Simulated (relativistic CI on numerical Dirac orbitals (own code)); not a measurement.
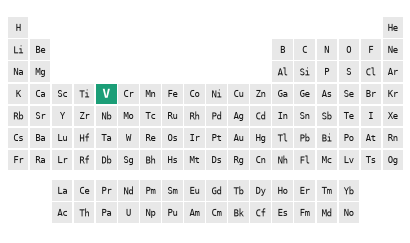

Fig. 1: The place of vanadium in the periodic table.

## Relativistic CI calculation for V⁺

V⁺. Level asked for: Dirac-Coulomb-Breit CI, KLI orbitals optimised for each configuration, model QED (radiative potential, 1s self-energy scaled to tabulated hydrogen-like ionisation energies), numerical settings as typed (relativistic CI on numerical Dirac orbitals, in-house).

## Input
```
atom V  Z=23  charge=1  electrons=22
nucleus A=51  rms_radius_fm=3.6002
hamiltonian dirac-coulomb  breit=on  qed=on  c_scale=1
orbitals kli  potential=per-configuration
slater_scale 1
correlation none
mixing on
grid step=0.3 r_max=74.5
scf mixing=0.4 start=green max_iterations=65 tolerance=2e-08 node_fill=0.05
configurations
  [Ar] 3d4
  [Ar] 3d3 4s
end
```

Launched within a batch (the task file carries these settings):
```bash
python <driver script> task.json out
```

The program writes its results to a structured record and prints no log; tables and figures of this report are taken from that record.

## Outcome

```tsv
quantity	value
outcome	not converged
hardware	1 CPU thread, shared host
```

## Diagnosis

The input is odd on purpose: grid. The run did not meet its convergence test, so its last values are not results. To bear in mind: SCF of 1s2 2s2 2p6 3s2 3p6 3d3 4s stopped: an orbital could not be found.
